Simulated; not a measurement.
## BaCS3 (built on the sites of a database entry of BaCO3), mode at q = (-0.5, -0.5, -0.5) of 54.9i cm⁻¹, pattern of space group no. 1: energy from the parent against largest atomic shift, fitted and tested on a withheld row

System: BaCS3 (built on the sites of a database entry of BaCO3), mode at q = (-0.5, -0.5, -0.5) of 54.9i cm⁻¹, pattern of space group no. 1, 2 Ba, 2 C and 6 S in the cell. Cell as run: a = 6.478, b = 6.478, c = 7.150 Å, angles 63.1, 90.0, 60.0°, 10 atoms. From the study “BaCS3 (built on the sites of a database entry of BaCO3): a soft mode frozen in”.

Method: DFT PBEsol, scalar-relativistic, plane waves, PAW. Settings shared by all rows: cutoff 420 eV, 6×6×6 k-mesh. Each path keeps the symmetry of its pattern, so a lower phase may lie along a pattern not tried. Spin-orbit coupling is left out, which can matter for the heavy elements here. The starting cell was built on a prototype and not taken from a measurement, so the phase need not exist.

Computed values, one withheld:

```tsv
largest atomic shift (Å)	energy from the parent (meV/atom)
0	0.00
0.04	-0.15
0.08	?
0.14	-1.67
0.22	-3.40
0.32	-4.37
0.45	1.31
0.6	29.06
```

**Question.** What energy from the parent should the row at largest atomic shift = 0.08 Å hold? Fit a suitable law to the other rows.

**Law.** Measured from the parent, where it is zero, the energy is expanded in even powers of the amplitude, as for a mode whose two signs are alike. In symbols, E = c2 u² + c4 u⁴ + c6 u⁶, with energy from the parent in meV/atom.

**Fit.** Least squares on 6 rows gives c2 = -94.8944, c4 = 517.151 and c6 = -81.4737.

```tsv
largest atomic shift (Å)	computed	fit	computed − fit
0.04	-0.15	-0.151	0.001
0.14	-1.67	-1.662	-0.008
0.22	-3.40	-3.391	-0.009
0.32	-4.37	-4.382	0.012
0.45	1.31	1.314	-0.004
0.6	29.06	29.060	0.000
```

The quadratic term is negative, so the parent is unstable along this mode; the fit's minimum lies at u = 0.306 Å, 4.42 meV/atom down.

**Prediction.** At largest atomic shift = 0.08 Å the law predicts -0.586 meV/atom. The computed value is -0.59 meV/atom, within one unit of its last digit of the prediction. The row lies between fitted rows, so this is an interpolation. The miss is of the size of the rounding of the printed values.

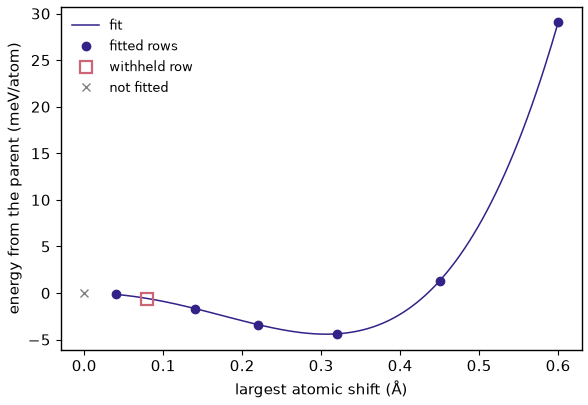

The rows, the fitted law and the withheld row.

Wall times in the study that this comes from, which may hold more runs than are used here (PBEsol, BaCS3, k-mesh 6×6×6, cutoff 420 eV), all on 8 threads of Arm Neoverse N1, shared host:

| run | atoms | q-mesh | runs | wall time |
| --- | --- | --- | --- | --- |
| SCF | 5 | – | 2 | 2.4 to 3 s each |
| cell relaxation | 5 | – | 3 | 11 to 35 s each |
| DFPT phonons and Raman tensors | 5 | – | 1 | 3.5 min |
| DFPT phonons | 5 | 2×2×2 | 1 | 2.3 min |
| SCF | 10 | – | 25 | 6.1 to 24 s each |
| cell relaxation | 10 | – | 2 | 3.8 to 5.8 min each |

[Logs are printed without paths, hosts, clocks, repeated set-up lines and the standing remarks that a program may print on its own settings, such as how far it seeks lower states.]

[Hosts, paths, dates, database ids (printed as entryN), source tags and the programs' standing remarks are cut or masked in the printed files.]
